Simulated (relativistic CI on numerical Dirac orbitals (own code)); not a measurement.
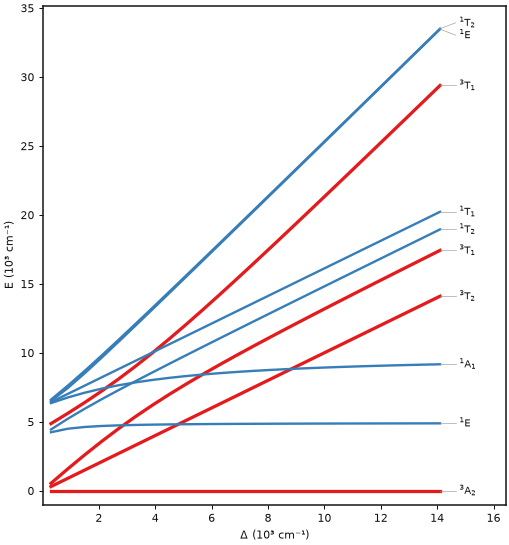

Energies of the terms of d⁸ in an octahedral field as Δ is swept, with B = 300 cm⁻¹, C = 1,260 cm⁻¹. Parametric ligand-field model of a d shell (Racah B and C, crystal field, no spin-orbit coupling), computed by exact diagonalisation. Parity subscripts are left off.

Describe the ground state along the sweep.

The ground term is ³A₂ over the whole range. At Δ = 13,500 cm⁻¹ the lowest spin-allowed transitions from ³A₂ go to ³T₂ at 13,500 cm⁻¹ (741 nm), ³T₁ at 16,800 cm⁻¹ (595 nm) and ³T₁ at 28,200 cm⁻¹ (355 nm).
